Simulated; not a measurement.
The calculation's input:

```
crystal:
  periodic: [false, false, false]
  atoms:
    - {symbol: N, position_ang: [-0.011132, 1.374819, -0.536703]}
    - {symbol: Si, position_ang: [0.313965, -0.248375, -0.195051]}
    - {symbol: N, position_ang: [-0.737897, -0.770691, 1.020666]}
    - {symbol: Br, position_ang: [2.490239, -0.293298, 0.276139]}
    - {symbol: Br, position_ang: [0.012016, -1.701566, -1.855577]}
    - {symbol: H, position_ang: [-0.948243, 1.654042, -0.780921]}
    - {symbol: H, position_ang: [0.689220, 1.952638, -0.971123]}
    - {symbol: H, position_ang: [-0.785019, -0.262783, 1.889926]}
    - {symbol: H, position_ang: [-0.934649, -1.751086, 1.135544]}
basis:
  gaussian: {orbitals: def2-TZVPP}
hamiltonian: {xc: pbe0, dispersion: d4}
output: {orbitals: {seedname: orbitals}}
```

Run with:

```sh
dft run in.yaml --threads 4 --pin off --events-out ev --progress --plain --max-ram 11315MiB
```

Geometry: PBE0-D4/def2-TZVP.

The calculation used RKS PBE0-D4/def2-TZVPP.

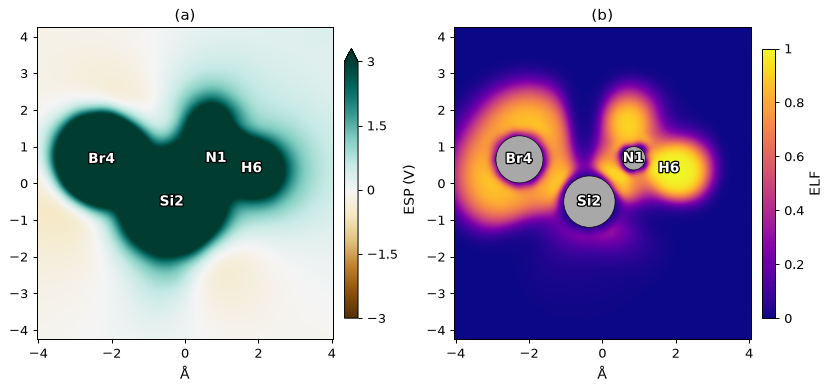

Br$_{2}$H$_{4}$N$_{2}$Si (SMILES N[Si](N)(Br)Br). (a) molecular electrostatic potential; (b) ELF on the plane of atoms Si2, N1 and H6. Grey discs cover the atomic cores in the ELF map.

Interpret the plot.

Answer.
- Atoms in the plane: N, Si, Br and H.
- Si–N (1.69 Å): the ELF peaks at about 0.90 between the atoms: a shared but strongly polarised pair.
- Si–Br (2.23 Å): the ELF peaks at about 0.85 between the atoms (a shared but strongly polarised pair).
- N–H (1.01 Å): the ELF climbs to about 1 towards the hydrogen, as it does in any bond to H (a covalent bond by its length).
- The ELF also peaks beside Br4, away from the bonds: lone-pair regions.
- Outside the dense part of the molecule the potential is most negative (−0.5 V) near Br4.

Run time: the PBE0-D4/def2-TZVPP single point behind this (9 atoms in its input) needed 6 s of wall time on 4 threads of Arm Neoverse V1. The host was shared, and the program was a development build.
